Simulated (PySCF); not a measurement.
# C6H7P: what the fields show

The calculation's input:

```
{"job": {"kind": "nmr", "xc": "PBE0", "basis": "pcSseg-1"}, "charge": 0, "multiplicity": 1}
P      3.788779     0.823046    -0.739064
C      2.287545     0.497081    -0.547761
C      0.943017     0.334702    -0.297153
C     -0.048245     1.239767    -0.306600
C     -1.361048     0.523123    -0.026251
C     -0.926532    -0.773567     0.637346
C      0.406287    -1.009462     0.027715
H      0.076157     2.264791    -0.678275
H     -1.810680     0.337400    -1.029547
H     -2.050027     1.105898     0.645109
H     -0.772082    -0.494774     1.723911
H     -1.721683    -1.613869     0.761316
H      1.093162    -1.677145     0.620857
H      0.159775    -1.576857    -0.921058
```

Run with:

```sh
OMP_NUM_THREADS=1 python probes_run.py task.json out
```

Geometry: GFN2-xTB, normal-mode sample at 300 K.

The calculation used PySCF 2.14.0, PBE0/pcSseg-1, SCF density, gas phase, non-relativistic.

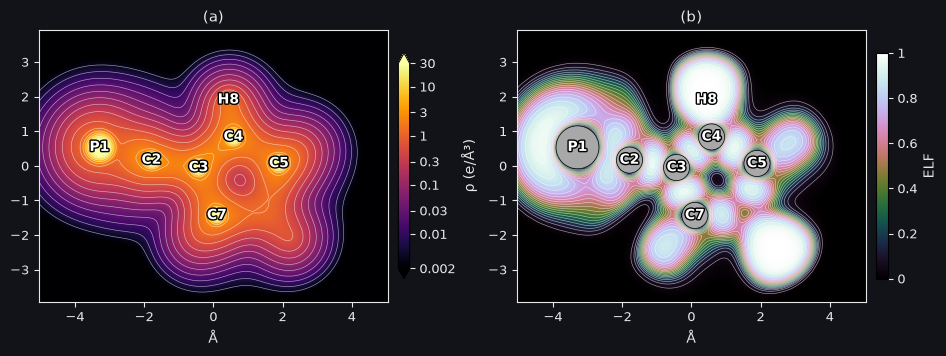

Figure 1. (a) total electron density; (b) electron localisation function on the plane of atoms C3, C4 and C5. Grey discs cover the atomic cores in the ELF map.

### Describe what can be read from this map.

- The plane passes through P, C and H nuclei.
- C–C (1.34 Å): the density is about 2.2 e/Å³ at the midpoint; the ELF peaks at about 0.90 between the atoms; a multiple bond.
- C–P (1.55 Å): ρ is about 1.5 e/Å³ halfway; the ELF peaks at about 0.85 between the atoms: localised, covalent bonding.
- C–H (1.10 Å): the density is about 2 e/Å³ at the midpoint; the ELF climbs to about 1 towards the hydrogen, as it does in any bond to H (a covalent bond by its length).
- C–C (1.48 Å): ρ is about 1.8 e/Å³ halfway; the ELF peaks at about 0.95 between the atoms: a shared electron pair.
- The ELF also peaks beside P1, away from the bonds: lone-pair regions.

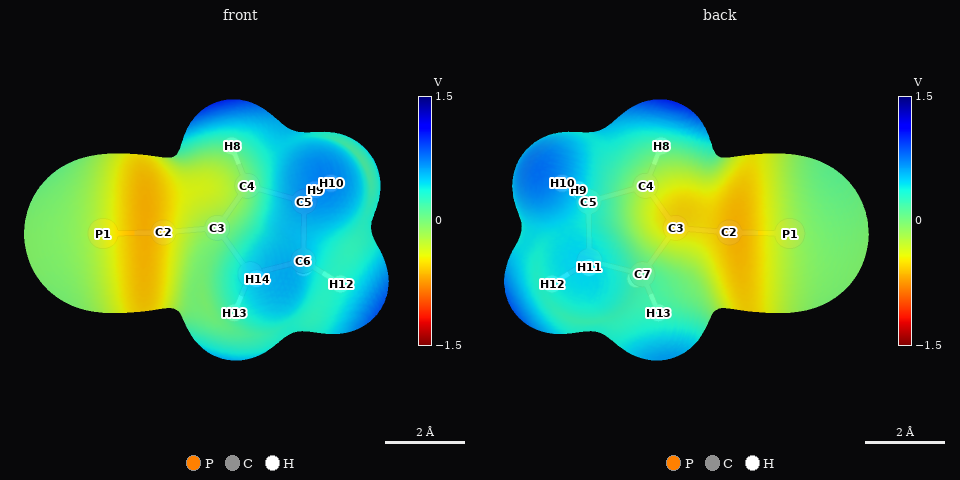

Figure 2. The molecular electrostatic potential painted on the density surface at 0.002 e/bohr³, seen from the front and from behind; red is negative and blue positive.

### Describe the electrostatic potential map.

The most negative region (about −0.7 V) lies over P1 and C2, the most positive (about +1.0 V) over H8.

### What dipole moment does the calculation give?

Its dipole moment is 2.03 D.

The PBE0/pcSseg-1 NMR shielding run behind this (14 atoms in its input) took 44 s on one thread of Intel Xeon Platinum 8488C, with a peak memory of 0.74 GiB. The host was shared with other jobs.
